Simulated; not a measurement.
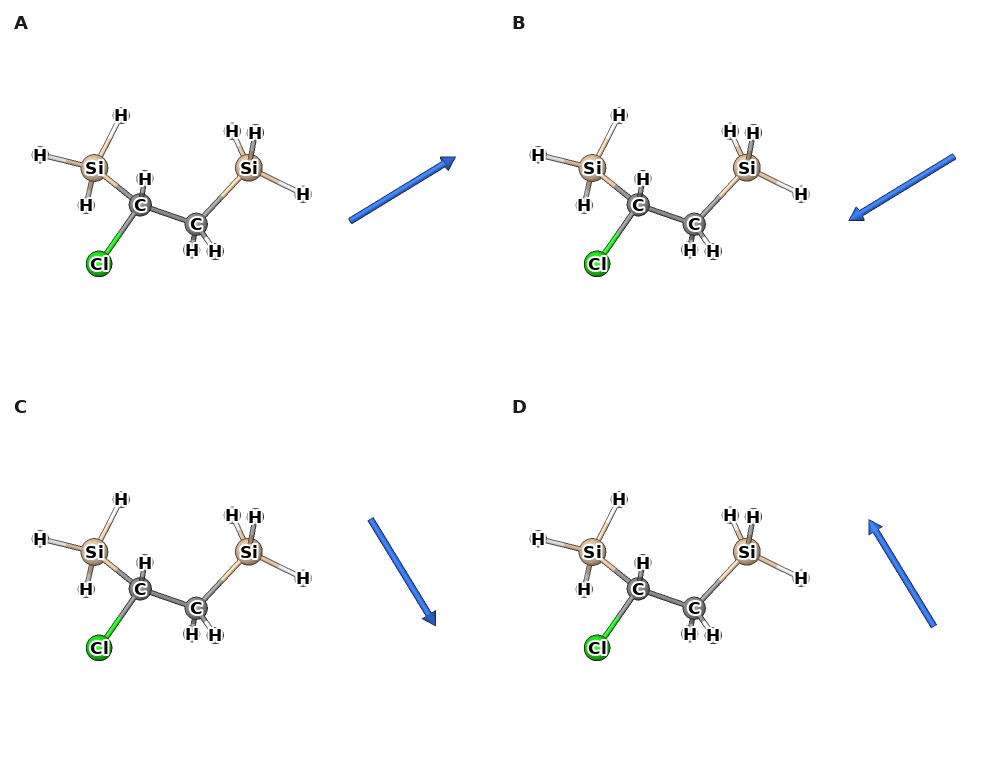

The same molecule four times, each with an arrow. Computed geometry: PBE-D4/def2-SVP optimisation. No frequency run is at hand to confirm it as a minimum. Method: RKS PBE-D4/def2-SVP.

Question: Which arrow points along the dipole moment, from the negative to the positive end?

Answer: A. The dipole moment is 1.16 D.

The run behind this (14 atoms in its input) needed 11 s of wall time on 2 threads of AMD EPYC 7R13. The host was shared, and the program was a development build.
